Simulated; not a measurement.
# honeycomb ZnO 3 layers: electron bands in an electric field

Honeycomb ZnO 3 layers; a = 3.355 Å in the plane. Calculated with the PBE functional (a plane-wave cutoff of 420 eV and 18 × 18 × 1 k-points). The field stands at right angles to the layer. Each panel has its zero at its own valence-band top.

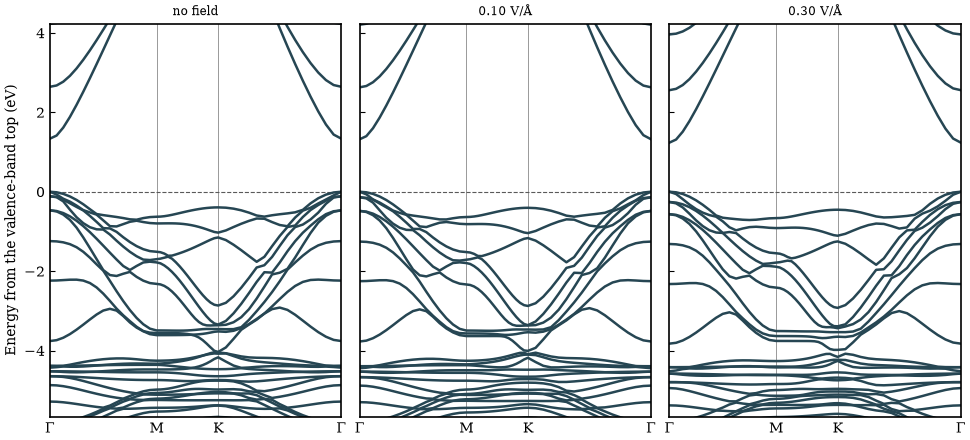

| field | gap on the path (eV) | smallest vertical gap (eV) | valence top | conduction bottom |
| --- | --- | --- | --- | --- |
| no field | 1.34 | 1.34 | Γ | Γ |
| 0.10 V/Å | 1.32 | 1.32 | Γ | Γ |
| 0.30 V/Å | 1.24 | 1.24 | Γ | Γ |

The gap on this path is largest with no field, 1.34 eV, and smallest with 0.30 V/Å, 1.24 eV. PBE as a rule gives too small a gap, so the measured one is probably larger.

Measured cost of the runs behind these results (PBE-D3(BJ), ZnO, 6 atoms, k-mesh 18×18×1, cutoff 420 eV), all on 2 threads of Intel Xeon at 2.50GHz (Skylake/Cascade Lake), shared host:

| run | runs | wall time |
| --- | --- | --- |
| SCF, bands and DOS | 1 | 55 s |
| SCF and bands | 2 | 63 to 66 s each |
